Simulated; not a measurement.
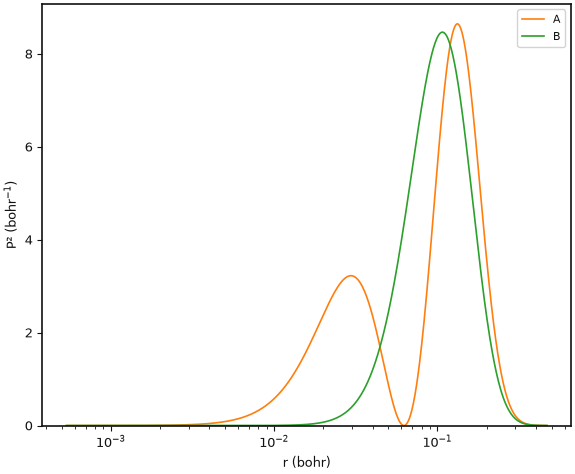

The plutonium ion Pu⁶⁹⁺ in the configuration [Ar] 3d7 (high spin). Level of theory: scalar-relativistic Kohn-Sham, PBEsol, spin-polarised, spherical densities, finite nucleus. Computed with the in-house radial solver.

The plot shows the radial probability densities P² of 3d up and 3p up.

Which curve belongs to which orbital?

A is 3p up; B is 3d up. 3d up: outer maximum at 0.107 bohr, ⟨r⟩ = 0.128 bohr, 0 nodes, eigenvalue −8382 eV; 3p up: outer maximum at 0.132 bohr, ⟨r⟩ = 0.142 bohr, 1 node, eigenvalue −9246 eV.

Cost: the run behind this took 0.13 s on one thread (processor not recorded).
